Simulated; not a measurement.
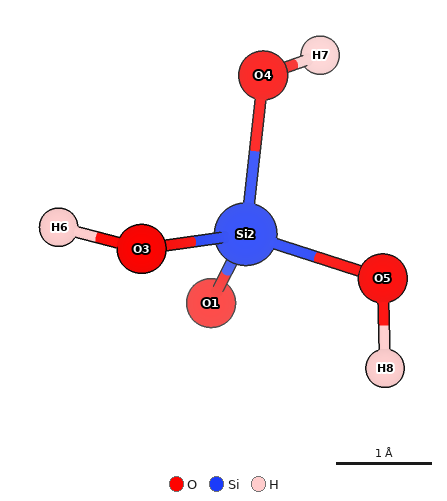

SiH$_{3}$O$_{4}$ (charge −1), before the relaxation. Style: ball-and-stick. Shown at a tilt.

The start comes from GFN2-xTB.

Computed with RKS PBE0-D4/def2-TZVPD.

Input file:
```yaml
crystal:
  periodic: [false, false, false]
  atoms:
    - {symbol: O, position_ang: [-1.523170, 0.211290, 0.886680]}
    - {symbol: Si, position_ang: [-0.199740, 0.028270, 0.116980]}
    - {symbol: O, position_ang: [1.201200, -0.063300, 1.047530]}
    - {symbol: O, position_ang: [0.196390, 1.238120, -0.985910]}
    - {symbol: O, position_ang: [-0.072420, -1.358150, -0.830660]}
    - {symbol: H, position_ang: [1.239910, 0.674530, 1.645760]}
    - {symbol: H, position_ang: [-0.539830, 1.390660, -1.567590]}
    - {symbol: H, position_ang: [-0.302350, -2.121430, -0.312770]}
basis:
  gaussian: {orbitals: def2-TZVPD}
total_charge: -1
hamiltonian: {xc: pbe0, dispersion: d4}
relax: {f_tol: 0.005, max_steps: 150}
```

Command:
```bash
dft run in.yaml --threads 2 --pin off --events-out ev --progress --plain --max-ram 32768MiB --backend cuda --devices 0, --max-vram 18GiB
```

What does the optimiser find from here?

Answer. The largest moves after the best rigid fit, 0.25 Å, are those of H6 and H7. By element the largest moves are H 0.25 Å, O 0.24 Å, Si 0.14 Å. Among the contacts that change: O1–Si2 1.542 → 1.558 Å, O3–H6 0.951 → 0.959 Å. Bond angles that change, for instance: Si2–O5–H8 109.6° → 107.0°, Si2–O4–H7 109.5° → 107.0°. Among other motions, groups turn about Si2–O3 by about 35°, Si2–O4 by about 35°, Si2–O5 by about 35°. The energy falls by 8.64 kJ/mol in 9 accepted moves (10 points after the start). The largest force component goes from 0.46 to 0.0013 eV/Å. The line search rejected the trial step at point 2 of the run, counted from 0.

The structure at the end:

```xyz
8

O    -1.4135    0.1976    0.8252
Si   -0.0780    0.0109    0.0456
O     1.3193    0.1273    0.9787
O     0.1919    1.1224   -1.1907
O     0.0989   -1.4749   -0.7277
H     1.0742    0.5633    1.7967
H    -0.6537    1.5262   -1.3935
H    -0.5392   -2.0727   -0.3344
```

The end point in the same view:

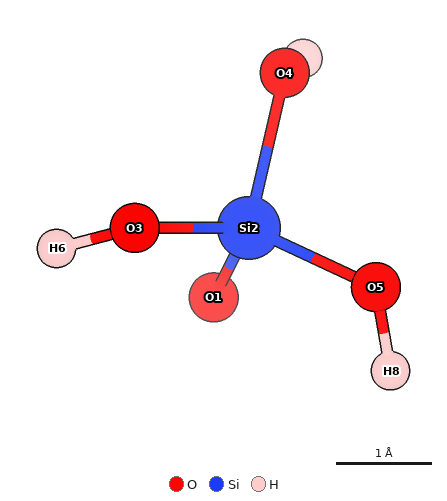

Time and hardware: a run of the PBE0-D4/def2-TZVPD relaxation behind this (8 atoms in its input) took 62 s of wall time on 2 threads (processor not recorded). The program was a development build.
